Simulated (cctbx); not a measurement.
# Bonding in the diffraction of AlN

AlN, hexagonal, space group P6₃mc (No. 186), a = 3.121 Å and c = 5.002 Å. Static structure factors of the conventional cell, from a density by PBE in GPAW (a 550 eV cutoff and 7 × 7 × 4 k-points), are set against those of free spherical atoms at the same places. The geometry is the one relaxed with PBE. The right panel gives the relative changes of the structure factors for X-rays and for electrons, without the weakest reflections.

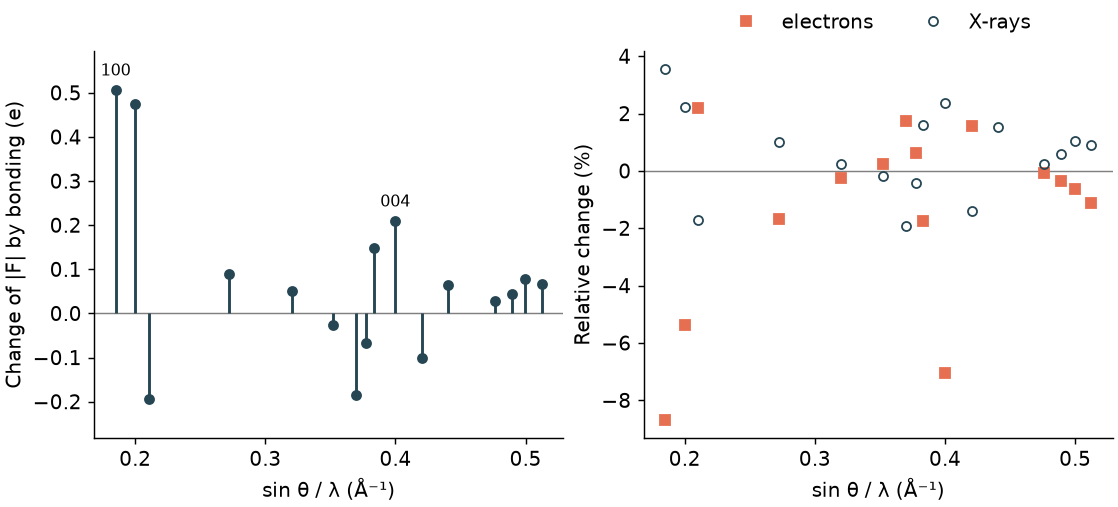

Among the reflections shown the largest change is on 100: |F| goes from 14.19 to 14.70 e, a change of +3.6 %. Electrons feel the nuclei and the electrons together, and at low angles the two nearly cancel, so the same change of density weighs more: for electrons the structure factor of 100 changes by −8.7 %, for X-rays by 3.6 %.

| reflection | d (Å) | free atoms (e) | crystal (e) | change (e) |
| --- | --- | --- | --- | --- |
| 100 | 2.703 | 14.19 | 14.70 | 0.506 |
| 002 | 2.501 | 21.11 | 21.59 | 0.474 |
| 101 | 2.378 | 11.26 | 11.07 | −0.194 |
| 102 | 1.836 | 9.17 | 9.26 | 0.090 |
| 110 | 1.560 | 21.27 | 21.32 | 0.050 |
| 103 | 1.419 | 15.95 | 15.92 | −0.027 |
| 200 | 1.351 | 9.67 | 9.49 | −0.186 |
| 112 | 1.324 | 15.26 | 15.19 | −0.067 |

Unless a measurement is named, the values are calculated.

Wall times in the study that this comes from, which may hold more runs than are used here (AlN), on shared hosts:

| program | run | level | atoms | k-mesh | cutoff | hardware | wall time |
| --- | --- | --- | --- | --- | --- | --- | --- |
| GPAW | SCF and density | PBE | 4 | 7×7×4 | 550 eV | 4 MPI ranks of AMD EPYC 9R14 (Zen 4) | 5.1 s |
| cctbx | structure factors | – | – | – | – | 1 thread of AMD EPYC 9R14 (Zen 4) | 0.21 s |

Each time is that of one step. Some steps read the files of earlier runs, which need not all be listed here.
